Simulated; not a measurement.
**Run report: BHO$_{2}$, single-point calculation**

BHO$_{2}$, computed with CCSD(T)/6-31G*, RHF.

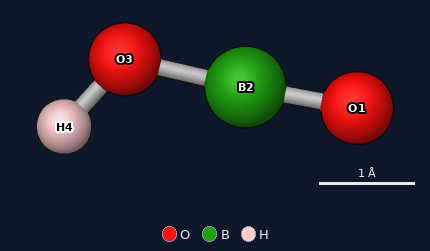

Fig. 1: The structure (ball-and-stick view, seen on its broad side; atoms are numbered from 1 in the order of the input).

### Summary

```tsv
quantity	value
outcome	converged
total energy	−175.523303 hartree
SCF energy	−175.076850 hartree
MP2 energy	−175.505285 hartree
CCSD energy	−175.511668 hartree
correlation energy	−0.446454 hartree
(T) correction	−0.011635 hartree
basis functions	47
T1 diagnostic	0.017
SCF solution under orbital rotations	stable
hardware	1 thread of Intel Xeon @ 2.50GHz (Skylake/Cascade Lake), 189 GiB of memory available, shared host
wall time	1.3 s
peak memory	0.11 GiB
```

### Input
```yaml
crystal:
  periodic: [false, false, false]
  atoms:
    - symbol: O
      position_ang: [0.745540, -0.307880, 2.224360]
    - symbol: B
      position_ang: [1.115730, -1.276940, 1.626220]
    - symbol: O
      position_ang: [1.539270, -2.350890, 1.019990]
    - symbol: H
      position_ang: [1.374900, -2.455080, 0.084500]
basis:
  gaussian: {orbitals: "6-31G*"}
correlation: {method: ccsd_t, frozen_orbitals: {B: 1, H: 0, O: 1}}
scf: {omitted_lower_state_checks: [cluster_reference, increment]}
```

Launched with:
```bash
dft run in.yaml --threads 1 --pin off --max-ram 2610MiB --events-out events.jsonl --progress --plain --runs-dir runs
```

### Log
```
Functional definition: HF
  name "HF"
  exchange = exact_x
  correlation = 0
these checks for a lower state are left out or cut short: cluster_reference, increment
423 factors; integrals over basis functions are off by at most 9.8e-4 eV
mean field evaluation 1: about -4760.4069 eV, gradient 4.4e1 eV
mean field evaluation 2: about -4760.4131 eV, gradient 4.4e1 eV
mean field evaluation 4: about -4764.0450 eV, gradient 3.2e0 eV
mean field evaluation 8: about -4764.0830 eV, gradient 3.9e-1 eV
mean field -4764.08378095 eV, -175.0768497379 hartree, gradient 2.8e-6 eV, S^2 0.000000; 0 other end points of the search recorded, 0 dependent functions left out
3 core orbitals not correlated: weight in the atoms' cores, before any rotation towards them, 1.000 or more for the frozen orbitals, at most 0.000 for the correlated occupied ones
reference -4764.08378095 eV, -175.0768497379 hartree; 8, 8 occupied and 36, 36 virtual orbitals, 423 factors
second order -11.65831209 eV of doubles, -0.00000000 eV of singles
cycle   1  -11.45021537 eV  change    2.1e-1 eV  update   9.5e-2
cycle   2  -11.75079736 eV  change   -3.0e-1 eV  update   2.8e-2
cycle   3  -11.83988706 eV  change   -8.9e-2 eV  update   1.5e-2
cycle   4  -11.83373818 eV  change    6.1e-3 eV  update   2.6e-3
cycle   5  -11.83170006 eV  change    2.0e-3 eV  update   8.9e-4
cycle   6  -11.83213703 eV  change   -4.4e-4 eV  update   2.6e-4
cycle   7  -11.83205000 eV  change    8.7e-5 eV  update   9.4e-5
cycle   8  -11.83200492 eV  change    4.5e-5 eV  update   3.4e-5
cycle   9  -11.83201659 eV  change   -1.2e-5 eV  update   1.4e-5
perturbative correction -0.31660903 eV, -0.0116351671 hartree
Total energy: -4776.23240657 eV, -175.5233034948 hartree
Checks for a lower state left out: cluster_reference, increment
```
